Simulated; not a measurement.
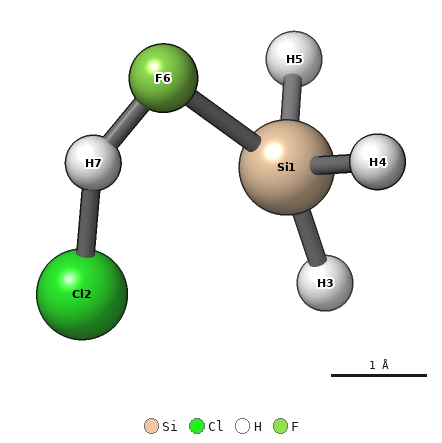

The input geometry (ball-and-stick view, seen at a tilt; atoms are numbered from 1 in the order of the input). Bond lengths as drawn: Cl–H 1.53 Å, F–H 1.17 Å, F–Si 1.90 Å and H–Si 1.50 to 1.51 Å.

# Molecular dynamics, with input and output: SiH₄ClF (part 1 of 3)

SiH₄ClF, computed with RKS PBE/def2-SVP.

It belongs to a series of runs on one base structure; here: dynamics from the highest image of the converged band. Figures and captions count atoms from 1; the log counts them from 0 in places.

The input
```yaml
crystal:
  periodic: [false, false, false]
  atoms:
    - { symbol: Si, position_ang: [-0.195362, 0.0, -0.090111] }
    - { symbol: Cl, position_ang: [0.06325, 3.0e-06, 2.440511] }
    - { symbol: H, position_ang: [1.308001, -1.0e-06, -0.009572] }
    - { symbol: H, position_ang: [-0.55182, 1.268709, -0.801231] }
    - { symbol: H, position_ang: [-0.55182, -1.26871, -0.801231] }
    - { symbol: F, position_ang: [-1.883121, -1.0e-06, 0.775892] }
    - { symbol: H, position_ang: [-1.334026, 1.0e-06, 1.808541] }
basis:
  gaussian: { orbitals: def2-SVP }
hamiltonian:
  xc: pbe
md:
  timestep: 0.5
  n_steps: 200
  ensemble: nve
  temperature: 100.0
  initial_velocities: maxwell_boltzmann
  seed: 8462
```

Launch command:
```bash
dft run input.yaml --threads 1 --pin off --max-ram 2048MiB --backend cpu --events-out ev --progress --plain --runs-dir out
```

The program's output
```
Engine: dft, aarch64-unknown-linux-gnu
Functional definition: PBE
  parameter kappa = 0.804
  parameter beta = 0.06672455060314922
  exchange = pbe_x(kappa = kappa, mu = beta*pi^2/3)
  correlation = pbe_c(beta = beta)
771 factors; their error is unknown
mean field evaluation 1: about -23160.3092 eV, gradient 2.7e1 eV
mean field evaluation 2: about -23157.9858 eV, gradient 4.9e1 eV
mean field evaluation 4: about -23161.6510 eV, gradient 2.4e0 eV
mean field evaluation 8: about -23161.6152 eV, gradient 3.4e-2 eV
mean field -23161.61524965 eV, -851.1736609178 hartree, gradient 4.8e-5 eV, S^2 0.000000; 0 other end points of the search recorded, 0 dependent functions left out
the calculation of the forces begins
reference -23161.61527851 eV, -851.1736619786 hartree; 22, 22 occupied and 48, 48 virtual orbitals, 771 factors
md step     0: t =     0.00 fs  T =   100.0 K  F+E_penalty+E_count = -23161.61524965 eV  E_kin = 0.064630 eV  conserved = -23161.55061965 eV  (25 SCF iters)
these checks for a lower state are left out or cut short: starts, cluster_reference, orbital_swaps, neighbouring_geometries, increment
771 factors; their error is unknown
mean field evaluation 16: about -23161.6650 eV, gradient 4.5e-1 eV
mean field -23161.61352424 eV, -851.1735975104 hartree, gradient 7.9e-6 eV, S^2 0.000000; 0 other end points of the search recorded, 0 dependent functions left out
the calculation of the forces begins
reference -23161.61355309 eV, -851.1735985704 hartree; 22, 22 occupied and 48, 48 virtual orbitals, 771 factors
md step     1: t =     0.50 fs  T =    97.3 K  F+E_penalty+E_count = -23161.61352424 eV  E_kin = 0.062911 eV  conserved = -23161.55061291 eV  (29 SCF iters)
[... from here on the SCF iterations and repeated set-up lines of each step are left out, up to the last step ...]
md step     2: t =     1.00 fs  T =    90.3 K  F+E_penalty+E_count = -23161.60890601 eV  E_kin = 0.058333 eV  conserved = -23161.55057348 eV  (28 SCF iters)
md step     3: t =     1.50 fs  T =    79.8 K  F+E_penalty+E_count = -23161.60206166 eV  E_kin = 0.051556 eV  conserved = -23161.55050517 eV  (28 SCF iters)
md step     4: t =     2.00 fs  T =    67.6 K  F+E_penalty+E_count = -23161.59410185 eV  E_kin = 0.043682 eV  conserved = -23161.55041948 eV  (28 SCF iters)
md step     5: t =     2.50 fs  T =    55.8 K  F+E_penalty+E_count = -23161.58639829 eV  E_kin = 0.036065 eV  conserved = -23161.55033370 eV  (28 SCF iters)
md step     6: t =     3.00 fs  T =    46.5 K  F+E_penalty+E_count = -23161.58031170 eV  E_kin = 0.030044 eV  conserved = -23161.55026729 eV  (28 SCF iters)
md step     7: t =     3.50 fs  T =    41.2 K  F+E_penalty+E_count = -23161.57689176 eV  E_kin = 0.026656 eV  conserved = -23161.55023590 eV  (20 SCF iters)
md step     8: t =     4.00 fs  T =    40.8 K  F+E_penalty+E_count = -23161.57663489 eV  E_kin = 0.026388 eV  conserved = -23161.55024651 eV  (21 SCF iters)
md step     9: t =     4.50 fs  T =    45.0 K  F+E_penalty+E_count = -23161.57937563 eV  E_kin = 0.029080 eV  conserved = -23161.55029531 eV  (28 SCF iters)
md step    10: t =     5.00 fs  T =    52.6 K  F+E_penalty+E_count = -23161.58434570 eV  E_kin = 0.033977 eV  conserved = -23161.55036891 eV  (28 SCF iters)
md step    11: t =     5.50 fs  T =    61.8 K  F+E_penalty+E_count = -23161.59037955 eV  E_kin = 0.039931 eV  conserved = -23161.55044899 eV  (28 SCF iters)
md step    12: t =     6.00 fs  T =    70.7 K  F+E_penalty+E_count = -23161.59619723 eV  E_kin = 0.045679 eV  conserved = -23161.55051794 eV  (28 SCF iters)
md step    13: t =     6.50 fs  T =    77.5 K  F+E_penalty+E_count = -23161.60068012 eV  E_kin = 0.050117 eV  conserved = -23161.55056301 eV  (28 SCF iters)
md step    14: t =     7.00 fs  T =    81.2 K  F+E_penalty+E_count = -23161.60307294 eV  E_kin = 0.052494 eV  conserved = -23161.55057861 eV  (28 SCF iters)
md step    15: t =     7.50 fs  T =    81.3 K  F+E_penalty+E_count = -23161.60307919 eV  E_kin = 0.052513 eV  conserved = -23161.55056632 eV  (28 SCF iters)
md step    16: t =     8.00 fs  T =    77.9 K  F+E_penalty+E_count = -23161.60085137 eV  E_kin = 0.050321 eV  conserved = -23161.55053070 eV  (28 SCF iters)
md step    17: t =     8.50 fs  T =    71.8 K  F+E_penalty+E_count = -23161.59691112 eV  E_kin = 0.046430 eV  conserved = -23161.55048104 eV  (28 SCF iters)
md step    18: t =     9.00 fs  T =    64.4 K  F+E_penalty+E_count = -23161.59201915 eV  E_kin = 0.041594 eV  conserved = -23161.55042502 eV  (24 SCF iters)
md step    19: t =     9.50 fs  T =    56.7 K  F+E_penalty+E_count = -23161.58704194 eV  E_kin = 0.036671 eV  conserved = -23161.55037076 eV  (28 SCF iters)
md step    20: t =    10.00 fs  T =    50.3 K  F+E_penalty+E_count = -23161.58282404 eV  E_kin = 0.032499 eV  conserved = -23161.55032513 eV  (28 SCF iters)
md step    21: t =    10.50 fs  T =    46.1 K  F+E_penalty+E_count = -23161.58008267 eV  E_kin = 0.029790 eV  conserved = -23161.55029260 eV  (28 SCF iters)
md step    22: t =    11.00 fs  T =    45.0 K  F+E_penalty+E_count = -23161.57933072 eV  E_kin = 0.029054 eV  conserved = -23161.55027625 eV  (28 SCF iters)
md step    23: t =    11.50 fs  T =    47.3 K  F+E_penalty+E_count = -23161.58082558 eV  E_kin = 0.030548 eV  conserved = -23161.55027739 eV  (28 SCF iters)
md step    24: t =    12.00 fs  T =    53.0 K  F+E_penalty+E_count = -23161.58454531 eV  E_kin = 0.034249 eV  conserved = -23161.55029600 eV  (27 SCF iters)
md step    25: t =    12.50 fs  T =    61.7 K  F+E_penalty+E_count = -23161.59018971 eV  E_kin = 0.039859 eV  conserved = -23161.55033045 eV  (27 SCF iters)
md step    26: t =    13.00 fs  T =    72.5 K  F+E_penalty+E_count = -23161.59720819 eV  E_kin = 0.046831 eV  conserved = -23161.55037745 eV  (27 SCF iters)
md step    27: t =    13.50 fs  T =    84.2 K  F+E_penalty+E_count = -23161.60485511 eV  E_kin = 0.054423 eV  conserved = -23161.55043222 eV  (27 SCF iters)
md step    28: t =    14.00 fs  T =    95.6 K  F+E_penalty+E_count = -23161.61227229 eV  E_kin = 0.061785 eV  conserved = -23161.55048746 eV  (28 SCF iters)
md step    29: t =    14.50 fs  T =   105.3 K  F+E_penalty+E_count = -23161.61860124 eV  E_kin = 0.068066 eV  conserved = -23161.55053526 eV  (28 SCF iters)
md step    30: t =    15.00 fs  T =   112.2 K  F+E_penalty+E_count = -23161.62311322 eV  E_kin = 0.072547 eV  conserved = -23161.55056640 eV  (28 SCF iters)
md step    31: t =    15.50 fs  T =   115.7 K  F+E_penalty+E_count = -23161.62534834 eV  E_kin = 0.074775 eV  conserved = -23161.55057309 eV  (28 SCF iters)
md step    32: t =    16.00 fs  T =   115.6 K  F+E_penalty+E_count = -23161.62523591 eV  E_kin = 0.074685 eV  conserved = -23161.55055124 eV  (28 SCF iters)
md step    33: t =    16.50 fs  T =   112.4 K  F+E_penalty+E_count = -23161.62316227 eV  E_kin = 0.072661 eV  conserved = -23161.55050077 eV  (28 SCF iters)
md step    34: t =    17.00 fs  T =   107.6 K  F+E_penalty+E_count = -23161.61995896 eV  E_kin = 0.069530 eV  conserved = -23161.55042878 eV  (28 SCF iters)
md step    35: t =    17.50 fs  T =   102.8 K  F+E_penalty+E_count = -23161.61678464 eV  E_kin = 0.066435 eV  conserved = -23161.55034916 eV  (28 SCF iters)
md step    36: t =    18.00 fs  T =   100.0 K  F+E_penalty+E_count = -23161.61490740 eV  E_kin = 0.064628 eV  conserved = -23161.55027954 eV  (24 SCF iters)
md step    37: t =    18.50 fs  T =   100.9 K  F+E_penalty+E_count = -23161.61542994 eV  E_kin = 0.065193 eV  conserved = -23161.55023689 eV  (28 SCF iters)
md step    38: t =    19.00 fs  T =   106.4 K  F+E_penalty+E_count = -23161.61902830 eV  E_kin = 0.068796 eV  conserved = -23161.55023220 eV  (27 SCF iters)
md step    39: t =    19.50 fs  T =   116.8 K  F+E_penalty+E_count = -23161.62578372 eV  E_kin = 0.075517 eV  conserved = -23161.55026667 eV  (27 SCF iters)
md step    40: t =    20.00 fs  T =   131.3 K  F+E_penalty+E_count = -23161.63516386 eV  E_kin = 0.084832 eV  conserved = -23161.55033141 eV  (27 SCF iters)
md step    41: t =    20.50 fs  T =   148.1 K  F+E_penalty+E_count = -23161.64615901 eV  E_kin = 0.095749 eV  conserved = -23161.55041038 eV  (28 SCF iters)
md step    42: t =    21.00 fs  T =   165.6 K  F+E_penalty+E_count = -23161.65752843 eV  E_kin = 0.107043 eV  conserved = -23161.55048555 eV  (27 SCF iters)
md step    43: t =    21.50 fs  T =   181.9 K  F+E_penalty+E_count = -23161.66807972 eV  E_kin = 0.117538 eV  conserved = -23161.55054181 eV  (27 SCF iters)
md step    44: t =    22.00 fs  T =   195.5 K  F+E_penalty+E_count = -23161.67690520 eV  E_kin = 0.126335 eV  conserved = -23161.55057036 eV  (27 SCF iters)
md step    45: t =    22.50 fs  T =   205.7 K  F+E_penalty+E_count = -23161.68352455 eV  E_kin = 0.132955 eV  conserved = -23161.55056937 eV  (27 SCF iters)
md step    46: t =    23.00 fs  T =   212.6 K  F+E_penalty+E_count = -23161.68792089 eV  E_kin = 0.137378 eV  conserved = -23161.55054315 eV  (28 SCF iters)
md step    47: t =    23.50 fs  T =   216.6 K  F+E_penalty+E_count = -23161.69048407 eV  E_kin = 0.139986 eV  conserved = -23161.55049835 eV  (28 SCF iters)
md step    48: t =    24.00 fs  T =   218.9 K  F+E_penalty+E_count = -23161.69190012 eV  E_kin = 0.141455 eV  conserved = -23161.55044485 eV  (28 SCF iters)
md step    49: t =    24.50 fs  T =   220.7 K  F+E_penalty+E_count = -23161.69300934 eV  E_kin = 0.142620 eV  conserved = -23161.55038975 eV  (28 SCF iters)
md step    50: t =    25.00 fs  T =   223.3 K  F+E_penalty+E_count = -23161.69467718 eV  E_kin = 0.144336 eV  conserved = -23161.55034100 eV  (28 SCF iters)
md step    51: t =    25.50 fs  T =   228.0 K  F+E_penalty+E_count = -23161.69767809 eV  E_kin = 0.147375 eV  conserved = -23161.55030347 eV  (28 SCF iters)
md step    52: t =    26.00 fs  T =   235.7 K  F+E_penalty+E_count = -23161.70261320 eV  E_kin = 0.152333 eV  conserved = -23161.55028045 eV  (27 SCF iters)
md step    53: t =    26.50 fs  T =   246.9 K  F+E_penalty+E_count = -23161.70985538 eV  E_kin = 0.159582 eV  conserved = -23161.55027340 eV  (27 SCF iters)
md step    54: t =    27.00 fs  T =   261.9 K  F+E_penalty+E_count = -23161.71952168 eV  E_kin = 0.169239 eV  conserved = -23161.55028268 eV  (24 SCF iters)
md step    55: t =    27.50 fs  T =   280.3 K  F+E_penalty+E_count = -23161.73146749 eV  E_kin = 0.181160 eV  conserved = -23161.55030732 eV  (27 SCF iters)
md step    56: t =    28.00 fs  T =   301.6 K  F+E_penalty+E_count = -23161.74530178 eV  E_kin = 0.194956 eV  conserved = -23161.55034544 eV  (27 SCF iters)
md step    57: t =    28.50 fs  T =   325.0 K  F+E_penalty+E_count = -23161.76042116 eV  E_kin = 0.210028 eV  conserved = -23161.55039364 eV  (27 SCF iters)
md step    58: t =    29.00 fs  T =   349.1 K  F+E_penalty+E_count = -23161.77606664 eV  E_kin = 0.225619 eV  conserved = -23161.55044738 eV  (27 SCF iters)
md step    59: t =    29.50 fs  T =   372.7 K  F+E_penalty+E_count = -23161.79140231 eV  E_kin = 0.240903 eV  conserved = -23161.55049977 eV  (27 SCF iters)
md step    60: t =    30.00 fs  T =   394.7 K  F+E_penalty+E_count = -23161.80562033 eV  E_kin = 0.255077 eV  conserved = -23161.55054294 eV  (27 SCF iters)
md step    61: t =    30.50 fs  T =   413.9 K  F+E_penalty+E_count = -23161.81806370 eV  E_kin = 0.267495 eV  conserved = -23161.55056910 eV  (27 SCF iters)
md step    62: t =    31.00 fs  T =   429.8 K  F+E_penalty+E_count = -23161.82835301 eV  E_kin = 0.277781 eV  conserved = -23161.55057170 eV  (27 SCF iters)
md step    63: t =    31.50 fs  T =   442.4 K  F+E_penalty+E_count = -23161.83649236 eV  E_kin = 0.285946 eV  conserved = -23161.55054641 eV  (28 SCF iters)
md step    64: t =    32.00 fs  T =   452.5 K  F+E_penalty+E_count = -23161.84292625 eV  E_kin = 0.292431 eV  conserved = -23161.55049542 eV  (27 SCF iters)
md step    65: t =    32.50 fs  T =   461.2 K  F+E_penalty+E_count = -23161.84850719 eV  E_kin = 0.298082 eV  conserved = -23161.55042524 eV  (27 SCF iters)
md step    66: t =    33.00 fs  T =   470.4 K  F+E_penalty+E_count = -23161.85437048 eV  E_kin = 0.304020 eV  conserved = -23161.55035048 eV  (27 SCF iters)
md step    67: t =    33.50 fs  T =   481.9 K  F+E_penalty+E_count = -23161.86171225 eV  E_kin = 0.311424 eV  conserved = -23161.55028812 eV  (27 SCF iters)
md step    68: t =    34.00 fs  T =   497.1 K  F+E_penalty+E_count = -23161.87152799 eV  E_kin = 0.321275 eV  conserved = -23161.55025325 eV  (27 SCF iters)
md step    69: t =    34.50 fs  T =   517.0 K  F+E_penalty+E_count = -23161.88437959 eV  E_kin = 0.334125 eV  conserved = -23161.55025461 eV  (27 SCF iters)
md step    70: t =    35.00 fs  T =   541.5 K  F+E_penalty+E_count = -23161.90026175 eV  E_kin = 0.349971 eV  conserved = -23161.55029074 eV  (27 SCF iters)
md step    71: t =    35.50 fs  T =   569.8 K  F+E_penalty+E_count = -23161.91861425 eV  E_kin = 0.368261 eV  conserved = -23161.55035324 eV  (27 SCF iters)
md step    72: t =    36.00 fs  T =   600.4 K  F+E_penalty+E_count = -23161.93846289 eV  E_kin = 0.388036 eV  conserved = -23161.55042672 eV  (24 SCF iters)
md step    73: t =    36.50 fs  T =   631.5 K  F+E_penalty+E_count = -23161.95864975 eV  E_kin = 0.408154 eV  conserved = -23161.55049573 eV  (27 SCF iters)
md step    74: t =    37.00 fs  T =   661.5 K  F+E_penalty+E_count = -23161.97807365 eV  E_kin = 0.427526 eV  conserved = -23161.55054792 eV  (27 SCF iters)
md step    75: t =    37.50 fs  T =   689.0 K  F+E_penalty+E_count = -23161.99588494 eV  E_kin = 0.445309 eV  conserved = -23161.55057638 eV  (27 SCF iters)
md step    76: t =    38.00 fs  T =   713.3 K  F+E_penalty+E_count = -23162.01160100 eV  E_kin = 0.461022 eV  conserved = -23161.55057929 eV  (26 SCF iters)
md step    77: t =    38.50 fs  T =   734.3 K  F+E_penalty+E_count = -23162.02514176 eV  E_kin = 0.474582 eV  conserved = -23161.55055951 eV  (26 SCF iters)
md step    78: t =    39.00 fs  T =   752.4 K  F+E_penalty+E_count = -23162.03679760 eV  E_kin = 0.486277 eV  conserved = -23161.55052099 eV  (27 SCF iters)
md step    79: t =    39.50 fs  T =   768.5 K  F+E_penalty+E_count = -23162.04715853 eV  E_kin = 0.496688 eV  conserved = -23161.55047053 eV  (27 SCF iters)
md step    80: t =    40.00 fs  T =   783.8 K  F+E_penalty+E_count = -23162.05701297 eV  E_kin = 0.506598 eV  conserved = -23161.55041488 eV  (27 SCF iters)
md step    81: t =    40.50 fs  T =   799.7 K  F+E_penalty+E_count = -23162.06723777 eV  E_kin = 0.516876 eV  conserved = -23161.55036151 eV  (27 SCF iters)
md step    82: t =    41.00 fs  T =   817.5 K  F+E_penalty+E_count = -23162.07868259 eV  E_kin = 0.528366 eV  conserved = -23161.55031688 eV  (27 SCF iters)
md step    83: t =    41.50 fs  T =   838.3 K  F+E_penalty+E_count = -23162.09206177 eV  E_kin = 0.541775 eV  conserved = -23161.55028681 eV  (27 SCF iters)
md step    84: t =    42.00 fs  T =   862.7 K  F+E_penalty+E_count = -23162.10785876 eV  E_kin = 0.557583 eV  conserved = -23161.55027579 eV  (27 SCF iters)
md step    85: t =    42.50 fs  T =   891.2 K  F+E_penalty+E_count = -23162.12625339 eV  E_kin = 0.575967 eV  conserved = -23161.55028631 eV  (27 SCF iters)
md step    86: t =    43.00 fs  T =   923.4 K  F+E_penalty+E_count = -23162.14708125 eV  E_kin = 0.596763 eV  conserved = -23161.55031865 eV  (27 SCF iters)
md step    87: t =    43.50 fs  T =   958.5 K  F+E_penalty+E_count = -23162.16983220 eV  E_kin = 0.619462 eV  conserved = -23161.55037017 eV  (27 SCF iters)
md step    88: t =    44.00 fs  T =   995.3 K  F+E_penalty+E_count = -23162.19369488 eV  E_kin = 0.643260 eV  conserved = -23161.55043514 eV  (26 SCF iters)
md step    89: t =    44.50 fs  T =  1032.3 K  F+E_penalty+E_count = -23162.21764984 eV  E_kin = 0.667144 eV  conserved = -23161.55050540 eV  (27 SCF iters)
md step    90: t =    45.00 fs  T =  1067.7 K  F+E_penalty+E_count = -23162.24060569 eV  E_kin = 0.690036 eV  conserved = -23161.55056977 eV  (23 SCF iters)
md step    91: t =    45.50 fs  T =  1100.0 K  F+E_penalty+E_count = -23162.26157153 eV  E_kin = 0.710955 eV  conserved = -23161.55061696 eV  (26 SCF iters)
md step    92: t =    46.00 fs  T =  1128.3 K  F+E_penalty+E_count = -23162.27983753 eV  E_kin = 0.729202 eV  conserved = -23161.55063597 eV  (26 SCF iters)
md step    93: t =    46.50 fs  T =  1152.0 K  F+E_penalty+E_count = -23162.29513820 eV  E_kin = 0.744517 eV  conserved = -23161.55062117 eV  (27 SCF iters)
md step    94: t =    47.00 fs  T =  1171.6 K  F+E_penalty+E_count = -23162.30774777 eV  E_kin = 0.757176 eV  conserved = -23161.55057179 eV  (27 SCF iters)
md step    95: t =    47.50 fs  T =  1188.3 K  F+E_penalty+E_count = -23162.31847943 eV  E_kin = 0.767983 eV  conserved = -23161.55049604 eV  (27 SCF iters)
md step    96: t =    48.00 fs  T =  1204.0 K  F+E_penalty+E_count = -23162.32855532 eV  E_kin = 0.778147 eV  conserved = -23161.55040855 eV  (27 SCF iters)
md step    97: t =    48.50 fs  T =  1220.8 K  F+E_penalty+E_count = -23162.33936369 eV  E_kin = 0.789034 eV  conserved = -23161.55033000 eV  (27 SCF iters)
md step    98: t =    49.00 fs  T =  1240.7 K  F+E_penalty+E_count = -23162.35214187 eV  E_kin = 0.801862 eV  conserved = -23161.55028016 eV  (27 SCF iters)
md step    99: t =    49.50 fs  T =  1264.7 K  F+E_penalty+E_count = -23162.36767187 eV  E_kin = 0.817400 eV  conserved = -23161.55027168 eV  (27 SCF iters)
md step   100: t =    50.00 fs  T =  1293.2 K  F+E_penalty+E_count = -23162.38607999 eV  E_kin = 0.835772 eV  conserved = -23161.55030800 eV  (26 SCF iters)
md step   101: t =    50.50 fs  T =  1325.1 K  F+E_penalty+E_count = -23162.40679757 eV  E_kin = 0.856418 eV  conserved = -23161.55037935 eV  (26 SCF iters)
md step   102: t =    51.00 fs  T =  1358.9 K  F+E_penalty+E_count = -23162.42870557 eV  E_kin = 0.878238 eV  conserved = -23161.55046804 eV  (27 SCF iters)
md step   103: t =    51.50 fs  T =  1392.3 K  F+E_penalty+E_count = -23162.45040699 eV  E_kin = 0.899853 eV  conserved = -23161.55055354 eV  (27 SCF iters)
md step   104: t =    52.00 fs  T =  1423.4 K  F+E_penalty+E_count = -23162.47054451 eV  E_kin = 0.919926 eV  conserved = -23161.55061852 eV  (26 SCF iters)
md step   105: t =    52.50 fs  T =  1450.4 K  F+E_penalty+E_count = -23162.48807242 eV  E_kin = 0.937420 eV  conserved = -23161.55065252 eV  (27 SCF iters)
md step   106: t =    53.00 fs  T =  1472.6 K  F+E_penalty+E_count = -23162.50242252 eV  E_kin = 0.951769 eV  conserved = -23161.55065338 eV  (26 SCF iters)
md step   107: t =    53.50 fs  T =  1489.9 K  F+E_penalty+E_count = -23162.51354429 eV  E_kin = 0.962918 eV  conserved = -23161.55062652 eV  (26 SCF iters)
md step   108: t =    54.00 fs  T =  1502.8 K  F+E_penalty+E_count = -23162.52183467 eV  E_kin = 0.971255 eV  conserved = -23161.55057976 eV  (23 SCF iters)
```

The PBE/def2-SVP dynamics run behind this (7 atoms in its input) took 5.1 min (wall time) on one thread of Arm Neoverse V1, with a peak memory of 0.12 GiB. The host was shared, and the program was a development build.
